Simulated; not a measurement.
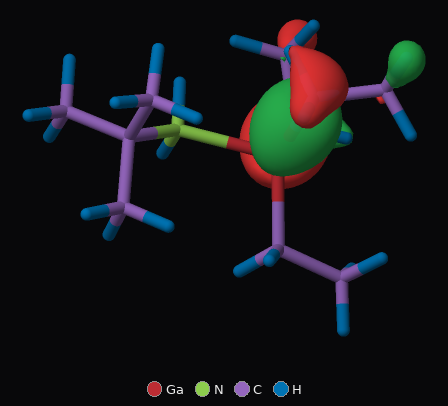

The picture shows: C$_{10}$H$_{26}$GaN. The HOMO at ±0.15 Å⁻³ᐟ² (green and red are the two phases), seen at a tilt.

Geometry: PBE-D4/def2-SVP.

The calculation used RKS PBE0-D4/def2-TZVP.

Input file:

```
crystal:
  periodic: [false, false, false]
  atoms:
    - {symbol: Ga, position_ang: [-0.281703, 0.214728, -0.879189]}
    - {symbol: N, position_ang: [-0.267182, 0.176609, 1.317184]}
    - {symbol: C, position_ang: [0.328209, -0.872505, 2.206166]}
    - {symbol: C, position_ang: [0.136826, -0.460339, 3.676530]}
    - {symbol: C, position_ang: [-0.390623, -2.198379, 1.926822]}
    - {symbol: C, position_ang: [1.821605, -0.988204, 1.875880]}
    - {symbol: H, position_ang: [0.156624, 1.089986, 1.543060]}
    - {symbol: H, position_ang: [-1.266371, 0.286560, 1.548775]}
    - {symbol: H, position_ang: [0.638537, 0.506423, 3.890950]}
    - {symbol: H, position_ang: [0.567291, -1.219670, 4.359798]}
    - {symbol: H, position_ang: [-0.939358, -0.354726, 3.927518]}
    - {symbol: H, position_ang: [-1.479830, -2.114841, 2.123106]}
    - {symbol: H, position_ang: [-0.257871, -2.510065, 0.873666]}
    - {symbol: H, position_ang: [0.009806, -2.995627, 2.583132]}
    - {symbol: H, position_ang: [1.974762, -1.298308, 0.825065]}
    - {symbol: H, position_ang: [2.342968, -0.019866, 2.023692]}
    - {symbol: H, position_ang: [2.302001, -1.735397, 2.537416]}
    - {symbol: C, position_ang: [1.665146, 0.349643, -1.397123]}
    - {symbol: C, position_ang: [1.826816, 0.953182, -2.800864]}
    - {symbol: H, position_ang: [2.146312, -0.652879, -1.361912]}
    - {symbol: H, position_ang: [2.212612, 0.973093, -0.654945]}
    - {symbol: H, position_ang: [2.889686, 1.049755, -3.116843]}
    - {symbol: H, position_ang: [1.319870, 0.338257, -3.575472]}
    - {symbol: H, position_ang: [1.379686, 1.968319, -2.866486]}
    - {symbol: C, position_ang: [-1.272232, 1.979115, -0.980446]}
    - {symbol: C, position_ang: [-0.532149, 3.177560, -0.372114]}
    - {symbol: H, position_ang: [-2.287014, 1.878291, -0.530880]}
    - {symbol: H, position_ang: [-1.461627, 2.172147, -2.060612]}
    - {symbol: H, position_ang: [-1.069741, 4.144544, -0.497117]}
    - {symbol: H, position_ang: [-0.367759, 3.067009, 0.725911]}
    - {symbol: H, position_ang: [0.475971, 3.310251, -0.821884]}
    - {symbol: C, position_ang: [-1.346815, -1.409495, -1.423588]}
    - {symbol: C, position_ang: [-1.907151, -1.263276, -2.847088]}
    - {symbol: H, position_ang: [-2.182550, -1.569330, -0.705342]}
    - {symbol: H, position_ang: [-0.714404, -2.323298, -1.361040]}
    - {symbol: H, position_ang: [-2.506014, -2.142494, -3.174291]}
    - {symbol: H, position_ang: [-2.566499, -0.373671, -2.939453]}
    - {symbol: H, position_ang: [-1.097844, -1.133115, -3.597983]}
basis:
  gaussian: {orbitals: def2-TZVP, initial_orbitals: start.molden}
hamiltonian: {xc: pbe0, dispersion: d4}
scf: {omitted_lower_state_checks: [starts]}
output: {orbitals: {seedname: orbitals}}
```

Launched as:

```sh
dft run in.yaml --threads 4 --pin off --events-out ev --progress --plain --max-ram 6963MiB
```

Where does this orbital lie, and at what energy?

Answer. Its weight (Hirshfeld) is mainly on C25 (about 25 %), C18 (about 25 %) and Ga1 (about 20 %). Its energy is −6.15 eV.

Run time: the PBE0-D4/def2-TZVP single point behind this (38 atoms in its input) took 49 s on 4 threads of Arm Neoverse V1. The host was shared, and the program was a development build.
